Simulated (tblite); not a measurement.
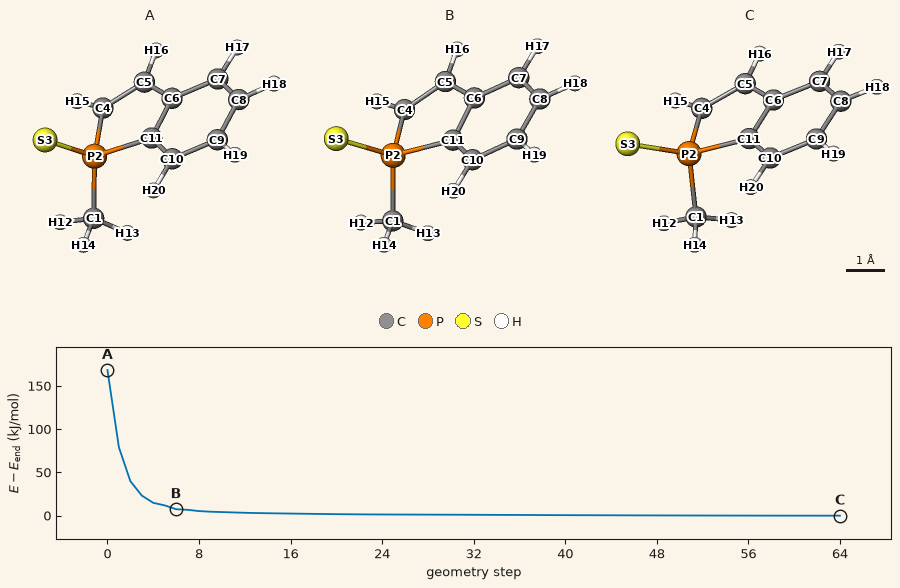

Frames of a relaxation of C9H9PS, marked on the history of the run. Style: ball-and-stick. Shown from a free direction.

Theory: GFN2-xTB geometry optimisation, gas phase (tblite 0.8.0). 

Question: Describe the path.

Answer: After 64 geometry steps the energy has fallen by 168.4 kJ/mol. The largest move after the best rigid fit is that of S3, 0.48 Å. Largest moves by element: S 0.48 Å, H 0.37 Å, P 0.19 Å, C 0.10 Å. Some distances before and after: P2–S3 1.726 → 1.940 Å, C1–P2 1.750 → 1.839 Å, C1–H12 1.136 → 1.090 Å, C1–H14 1.129 → 1.090 Å. Among the angles between lasting bonds that change: S3–P2–C11 106.4° → 117.9°, C1–P2–C4 115.2° → 106.6°, S3–P2–C4 109.6° → 117.2°. From step 0 to 6: S3 moves most (0.27 Å), energy −160.9 kJ/mol. From step 6 to 64: H13 moves most (0.37 Å), energy −7.47 kJ/mol.

```csv
step,"E − E(0), kJ/mol"
0,0.00
1,-89.29
2,-128.42
3,-145.12
4,-153.53
5,-156.48
6,-160.91
7,-161.62
8,-163.07
9,-163.81
10,-164.21
13,-165.34
16,-165.95
19,-166.49
21,-166.76
24,-167.02
27,-167.13
30,-167.27
33,-167.43
36,-167.56
38,-167.69
41,-167.83
44,-167.94
47,-168.07
50,-168.15
53,-168.23
55,-168.28
58,-168.34
61,-168.37
64,-168.38
```

Time and hardware: the GFN2-xTB geometry optimisation behind this (20 atoms in its input) took 0.67 s on one thread of Arm Neoverse V1, with a peak memory of 0.18 GiB. The host was shared with other jobs.
